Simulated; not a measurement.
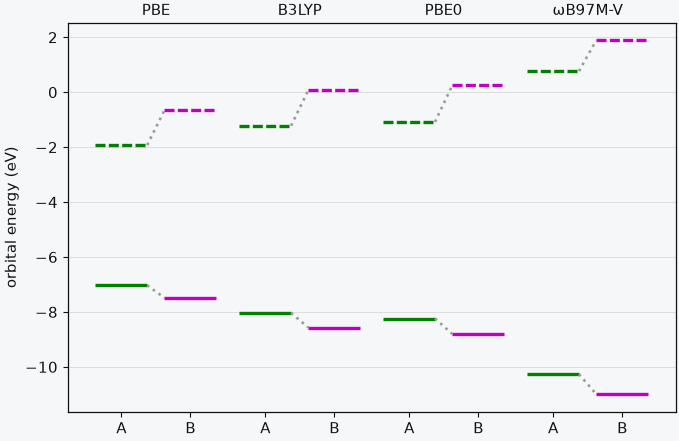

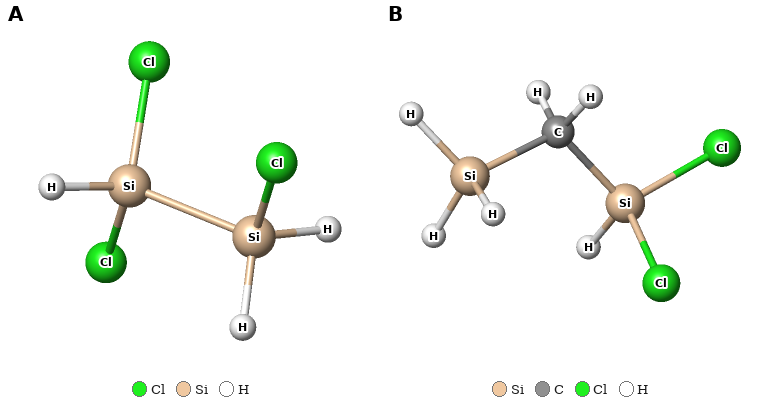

One change: A, Si₂H₃Cl₃ (SMILES Cl[SiH2][SiH](Cl)Cl), becomes B, CH₆Cl₂Si₂ (SMILES [SiH3]C[SiH](Cl)Cl). SiH₂Cl (bound through Si) on Si is replaced by CH₅Si (bound through C). HOMO (solid) and LUMO (dashed) computed in def2-TZVPP at PBE0-D4/def2-TZVP geometries, both minima by their frequencies, gas phase. Empty levels above zero depend strongly on the basis.

**What does the change do to HOMO and LUMO?**

PBE: the HOMO falls by 0.46 eV, the LUMO rises by 1.27 eV, and the separation goes from 5.10 to 6.83 eV. B3LYP: the HOMO falls by 0.53 eV, the LUMO rises by 1.30 eV, and the separation goes from 6.82 to 8.64 eV. PBE0: the HOMO falls by 0.56 eV, the LUMO rises by 1.33 eV, and the separation goes from 7.16 to 9.05 eV. ωB97M-V: the HOMO falls by 0.73 eV, the LUMO rises by 1.12 eV, and the separation goes from 11.03 to 12.88 eV.

**Do the functionals agree on the effect?**

They agree on the direction for both levels; the HOMO shift lies between −0.73 and −0.46 eV and the LUMO shift between 1.12 and 1.33 eV, while the separations themselves differ by up to 6.1 eV between functionals.

Note: one conformer of each flexible molecule.
